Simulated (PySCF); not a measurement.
# C₆H₅NO₂: NMR shifts at several levels of theory, part 2 of 2

PySCF 2.14.0. Atoms count from 0.

### 5 Nuclear shieldings: wB97X-D/pcSseg-2

The job: settings as JSON, then the geometry in Å.

```
{"job": {"kind": "nmr", "xc": "wB97X-D", "basis": "pcSseg-2", "pop": false}, "charge": 0, "multiplicity": 1}
O      2.377231     0.627862    -0.535345
C      1.727122    -0.399256    -0.300912
O      2.004877    -1.598253    -0.228884
C      0.221243    -0.100865    -0.030645
C     -0.692637    -1.095505     0.308527
C     -2.029760    -0.767939     0.562055
C     -2.426870     0.550685     0.459908
N     -1.517914     1.490272     0.122762
C     -0.225615     1.205520    -0.115782
H     -0.298238    -2.115882     0.360722
H     -2.766679    -1.525238     0.835563
H     -3.446808     0.893467     0.636157
H     -1.826064     2.457064     0.050198
H      0.480402     2.000158    -0.375583
```

With the program's defaults for keys left out, this is: GIAO wB97X-D/pcSseg-2 NMR shielding, non-relativistic, gas phase.

The program printed:

```text
coarse grid: 12856 points
cycle   1  E = -436.5162985275  dE =  2.226e+00  |g| = 1.213e+00  |ddm| = 2.836e+00
cycle   2  E = -434.5039465311  dE =  2.012e+00  |g| = 2.773e+00  |ddm| = 3.617e+00
cycle   3  E = -436.7467989811  dE = -2.243e+00  |g| = 5.436e-01  |ddm| = 3.135e+00
cycle   4  E = -436.8179587115  dE = -7.116e-02  |g| = 2.049e-01  |ddm| = 4.740e-01
cycle   5  E = -436.8266740510  dE = -8.715e-03  |g| = 1.169e-01  |ddm| = 3.151e-01
cycle   6  E = -436.8292543630  dE = -2.580e-03  |g| = 2.774e-02  |ddm| = 1.339e-01
cycle   7  E = -436.8294221208  dE = -1.678e-04  |g| = 1.282e-02  |ddm| = 3.643e-02
cycle   8  E = -436.8294622400  dE = -4.012e-05  |g| = 4.105e-03  |ddm| = 1.430e-02
cycle   9  E = -436.8294696549  dE = -7.415e-06  |g| = 1.735e-03  |ddm| = 9.364e-03
final grid: 127520 points
cycle  10  E = -436.8264989497  dE = -2.249e-04  |g| = 8.049e-03  |ddm| = 9.566e-02
cycle  11  E = -436.8264978358  dE =  1.114e-06  |g| = 8.789e-03  |ddm| = 1.283e-02
cycle  12  E = -436.8265127098  dE = -1.487e-05  |g| = 8.730e-04  |ddm| = 4.733e-03
cycle  13  E = -436.8265128537  dE = -1.438e-07  |g| = 5.864e-04  |ddm| = 1.695e-03
cycle  14  E = -436.8265129351  dE = -8.148e-08  |g| = 1.671e-04  |ddm| = 6.299e-04
cycle  15  E = -436.8265129413  dE = -6.187e-09  |g| = 6.229e-05  |ddm| = 2.632e-04
cycle  16  E = -436.8265129432  dE = -1.879e-09  |g| = 2.919e-05  |ddm| = 1.250e-04
cycle  17  E = -436.8265129436  dE = -4.194e-10  |g| = 1.128e-05  |ddm| = 6.226e-05
converged SCF energy = -436.8265129436

GIAO shielding tensors (ppm)
atom      isotropic    diamagn.    paramagn.     s11        s22        s33       span
  0 O        4.403     401.212    -396.809   -221.939    -47.909    283.057    504.996
  1 C       23.029     245.409    -222.380    -88.401     59.260     98.228    186.628
  2 O       -5.035     400.906    -405.941   -243.419    -62.426    290.741    534.161
  3 C       19.502     254.635    -235.132    -83.225    -18.893    160.625    243.851
  4 C       19.937     253.576    -233.639    -96.391    -25.965    182.168    278.559
  5 C       49.180     253.369    -204.189    -64.044     34.573    177.011    241.055
  6 C       41.918     254.254    -212.336    -62.284     33.095    154.943    217.227
  7 N       57.960     318.884    -260.924    -91.998     52.721    213.158    305.156
  8 C       29.023     259.847    -230.824    -70.370      5.976    151.464    221.834
  9 H       21.167      31.775     -10.608     18.153     18.672     26.674      8.521
 10 H       23.478      28.877      -5.399     20.290     23.424     26.720      6.430
 11 H       23.477      27.031      -3.554     19.396     24.213     26.823      7.426
 12 H       21.507      28.873      -7.365     14.674     24.130     25.718     11.044
 13 H       21.203      32.091     -10.889     16.768     19.741     27.099     10.331
```

It took 72 s on 8 threads of Intel Xeon Platinum 8375C at 2.90GHz (Ice Lake), shared host.

This run: δ C3 164.9, C4 164.5, C1 161.4, C8 155.4, H9 10.19, H13 10.15 ppm.

### 6 Shielding tensors: KT2/pcSseg-2

The job, as its differences from that of step 5:

```diff
@@ -1,2 +1,2 @@
-{"job": {"kind": "nmr", "xc": "wB97X-D", "basis": "pcSseg-2", "pop": false}, "charge": 0, "multiplicity": 1}
+{"job": {"kind": "nmr", "xc": "KT2", "basis": "pcSseg-2", "pop": false}, "charge": 0, "multiplicity": 1}
 O      2.377231     0.627862    -0.535345
```

Level: GIAO KT2/pcSseg-2 NMR shielding, non-relativistic, gas phase.

The program printed:

```text
coarse grid: 12856 points
cycle   1  E = -443.8388653784  dE =  1.742e+00  |g| = 1.285e+00  |ddm| = 3.646e+00
cycle   2  E = -434.0381633500  dE =  9.801e+00  |g| = 4.388e+00  |ddm| = 1.100e+01
cycle   3  E = -443.8458335664  dE = -9.808e+00  |g| = 1.054e+00  |ddm| = 1.076e+01
cycle   4  E = -444.1462746194  dE = -3.004e-01  |g| = 4.161e-01  |ddm| = 1.169e+00
cycle   5  E = -444.1466056338  dE = -3.310e-04  |g| = 3.932e-01  |ddm| = 8.383e-01
cycle   6  E = -444.1863496898  dE = -3.974e-02  |g| = 9.308e-02  |ddm| = 4.492e-01
cycle   7  E = -444.1886286415  dE = -2.279e-03  |g| = 4.127e-02  |ddm| = 1.269e-01
cycle   8  E = -444.1888969561  dE = -2.683e-04  |g| = 2.429e-02  |ddm| = 6.614e-02
cycle   9  E = -444.1889958392  dE = -9.888e-05  |g| = 1.023e-02  |ddm| = 3.498e-02
cycle  10  E = -444.1890203084  dE = -2.447e-05  |g| = 2.533e-03  |ddm| = 1.125e-02
cycle  11  E = -444.1890215381  dE = -1.230e-06  |g| = 1.855e-03  |ddm| = 5.009e-03
final grid: 127520 points
cycle  12  E = -444.2158103974  dE = -6.322e-04  |g| = 1.258e-02  |ddm| = 4.531e-01
cycle  13  E = -444.2157068915  dE =  1.035e-04  |g| = 2.322e-02  |ddm| = 4.437e-02
cycle  14  E = -444.2158313936  dE = -1.245e-04  |g| = 7.932e-03  |ddm| = 2.779e-02
cycle  15  E = -444.2158445755  dE = -1.318e-05  |g| = 3.338e-03  |ddm| = 1.143e-02
cycle  16  E = -444.2158464650  dE = -1.890e-06  |g| = 1.405e-03  |ddm| = 4.682e-03
cycle  17  E = -444.2158468681  dE = -4.030e-07  |g| = 3.454e-04  |ddm| = 1.743e-03
cycle  18  E = -444.2158468940  dE = -2.592e-08  |g| = 1.292e-04  |ddm| = 4.234e-04
cycle  19  E = -444.2158468980  dE = -3.985e-09  |g| = 4.204e-05  |ddm| = 2.027e-04
cycle  20  E = -444.2158468984  dE = -4.179e-10  |g| = 1.095e-05  |ddm| = 6.710e-05
converged SCF energy = -444.2158468984

GIAO shielding tensors (ppm)
atom      isotropic    diamagn.    paramagn.     s11        s22        s33       span
  0 O      -56.444     398.453    -454.897   -327.629   -118.409    276.707    604.336
  1 C       30.362     243.389    -213.026    -67.998     57.809    101.276    169.275
  2 O      -39.213     397.955    -437.167   -307.417    -94.775    284.554    591.970
  3 C       36.105     263.749    -227.644    -61.150      8.799    160.666    221.817
  4 C       42.233     256.737    -214.504    -54.826      2.691    178.834    233.660
  5 C       59.890     256.235    -196.345    -40.883     48.939    171.614    212.497
  6 C       53.972     255.271    -201.299    -40.372     49.625    152.662    193.034
  7 N       74.617     318.223    -243.606    -53.971     75.258    202.564    256.535
  8 C       44.801     262.186    -217.385    -39.391     26.410    147.383    186.774
  9 H       21.225      31.638     -10.412     18.600     19.026     26.051      7.452
 10 H       23.732      27.338      -3.605     20.548     24.260     26.389      5.841
 11 H       23.692      25.361      -1.669     19.910     24.521     26.644      6.734
 12 H       21.977      28.978      -7.001     14.885     24.100     26.945     12.061
 13 H       20.908      31.897     -10.989     17.180     18.488     27.056      9.876
```

Run time: 44 s. Hardware: 8 threads of Intel Xeon Platinum 8375C at 2.90GHz (Ice Lake), shared host.

In short: δ C1 151.9, C3 146.2, C4 140.0, C8 137.5, H13 10.27, H9 9.95 ppm.

### 7 Nuclear shieldings: HF/pcSseg-2

The job, as its differences from that of step 6:

```diff
@@ -1,2 +1,2 @@
-{"job": {"kind": "nmr", "xc": "KT2", "basis": "pcSseg-2", "pop": false}, "charge": 0, "multiplicity": 1}
+{"job": {"kind": "nmr", "xc": "HF", "basis": "pcSseg-2", "pop": false}, "charge": 0, "multiplicity": 1}
 O      2.377231     0.627862    -0.535345
```

Method: GIAO HF/pcSseg-2 NMR shielding, non-relativistic, gas phase.

The program printed:

```text
final grid: 127520 points
cycle   1  E = -434.0995659907  dE =  2.800e+00  |g| = 1.102e+00  |ddm| = 2.978e+00
cycle   2  E = -434.2976047118  dE = -1.980e-01  |g| = 7.625e-01  |ddm| = 1.850e+00
cycle   3  E = -434.4013732133  dE = -1.038e-01  |g| = 9.283e-02  |ddm| = 7.527e-01
cycle   4  E = -434.4043629207  dE = -2.990e-03  |g| = 3.104e-02  |ddm| = 1.868e-01
cycle   5  E = -434.4046608525  dE = -2.979e-04  |g| = 1.150e-02  |ddm| = 4.324e-02
cycle   6  E = -434.4047080951  dE = -4.724e-05  |g| = 3.575e-03  |ddm| = 2.066e-02
cycle   7  E = -434.4047168770  dE = -8.782e-06  |g| = 1.875e-03  |ddm| = 9.645e-03
cycle   8  E = -434.4047186594  dE = -1.782e-06  |g| = 6.832e-04  |ddm| = 3.746e-03
cycle   9  E = -434.4047190777  dE = -4.183e-07  |g| = 2.884e-04  |ddm| = 1.654e-03
cycle  10  E = -434.4047191490  dE = -7.134e-08  |g| = 1.487e-04  |ddm| = 4.721e-04
cycle  11  E = -434.4047191747  dE = -2.566e-08  |g| = 5.608e-05  |ddm| = 3.722e-04
cycle  12  E = -434.4047191784  dE = -3.733e-09  |g| = 2.230e-05  |ddm| = 1.522e-04
cycle  13  E = -434.4047191789  dE = -4.592e-10  |g| = 7.778e-06  |ddm| = 5.986e-05
converged SCF energy = -434.4047191789

GIAO shielding tensors (ppm)
atom      isotropic    diamagn.    paramagn.     s11        s22        s33       span
  0 O       48.496     400.327    -351.831   -177.340     24.423    298.405    475.744
  1 C       27.924     248.780    -220.856    -89.220     78.095     94.897    184.117
  2 O       35.605     400.080    -364.475   -200.062      1.309    305.569    505.631
  3 C       33.255     248.426    -215.171    -68.341     -2.660    170.767    239.109
  4 C       19.634     252.673    -233.039   -108.659    -23.638    191.199    299.858
  5 C       62.751     252.071    -189.321    -51.427     52.971    186.707    238.134
  6 C       44.237     252.668    -208.431    -68.937     37.567    164.080    233.017
  7 N       68.449     319.881    -251.432    -89.041     64.444    229.944    318.985
  8 C       29.756     258.824    -229.069    -82.220      9.478    162.008    244.228
  9 H       21.128      31.820     -10.692     17.462     18.762     27.160      9.699
 10 H       23.929      29.132      -5.202     20.102     24.662     27.024      6.922
 11 H       23.533      26.865      -3.332     19.011     24.616     26.971      7.960
 12 H       21.627      28.746      -7.119     14.209     24.128     26.544     12.335
 13 H       21.273      31.902     -10.629     16.090     20.270     27.459     11.369
```

Run time: 34 s. Hardware: 8 threads of Intel Xeon Platinum 8375C at 2.90GHz (Ice Lake), shared host.

In short: δ C4 171.8, C1 163.6, C8 161.7, C3 158.2, H9 10.55, H13 10.41 ppm.

### 8 Comparing the runs: NMR shifts

Shifts (ppm) of some atoms, chosen among heavy atoms and hydrogens apart, means over like atoms, with basis size and wall time:

| run | C3 | C4 | C8 | C6 | H12 | H11 | O0 | functions | time |
| --- | --- | --- | --- | --- | --- | --- | --- | --- | --- |
| PBE0/pcSseg-2 | 161.6 | 160.0 | 152.1 | 140.0 | 9.77 | 7.82 | 345.6 | 394 | 57 s |
| PBE/pcSseg-2 | 156.7 | 147.7 | 144.0 | 135.6 | 9.19 | 7.63 | 409.5 | 394 | 45 s |
| wB97X-D/pcSseg-2 | 164.9 | 164.5 | 155.4 | 142.5 | 9.85 | 7.88 | 327.2 | 394 | 72 s |
| KT2/pcSseg-2 | 146.2 | 140.0 | 137.5 | 128.3 | 9.20 | 7.49 | 372.2 | 394 | 44 s |
| HF/pcSseg-2 | 158.2 | 171.8 | 161.7 | 147.2 | 10.05 | 8.15 | 284.3 | 394 | 34 s |

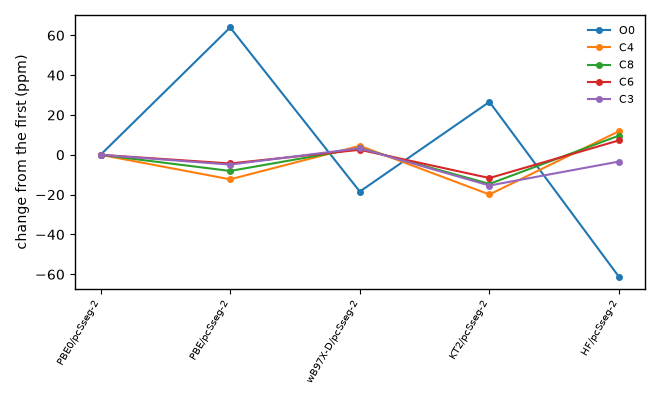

How five of the tabulated atoms move from run to run.

### 9 Outcome

What follows sums up all 2 parts.

```
                                                               quantity                                         value
                                                            point group                                            Cs
                                   rotational constants (main isotopes)                          3.90, 1.26, 0.95 GHz
                                 13C shifts against TMS (PBE0/pcSseg-2)  161.6, 160.1, 160.0, 152.1, 140.0, 133.7 ppm
                                  1H shifts against TMS (PBE0/pcSseg-2)            10.16, 10.14, 9.77, 7.84, 7.82 ppm
17O shifts against H2O (PBE0/pcSseg-2, means over atoms taken as alike)                                     345.6 ppm
                                 15N shifts against NH3 (PBE0/pcSseg-2)                                     200.5 ppm
                         range of the shift of O0 (with its like atoms)                            284.3 to 409.5 ppm
```

What this shows: Single values in the summary come from the first sound run of each kind (PBE0/pcSseg-2), which need not be the best level. Relaxing lowered the energy by 0.197 eV in 12 steps; the close pair that moved most is C1–C3, from 1.629 to 1.559 Å. At PBE0/pcSseg-2: Shielding is most anisotropic at O0, O2 (span 547 ppm, paramagnetic term -419 ppm). NICS(1)zz of -27 ppm above the planar ring from C3 marks a diatropic (aromatic) ring current. Across the 5 runs the shift of O0 (with its like atoms) moves most, between 284.3 (HF/pcSseg-2) and 409.5 ppm (PBE/pcSseg-2).
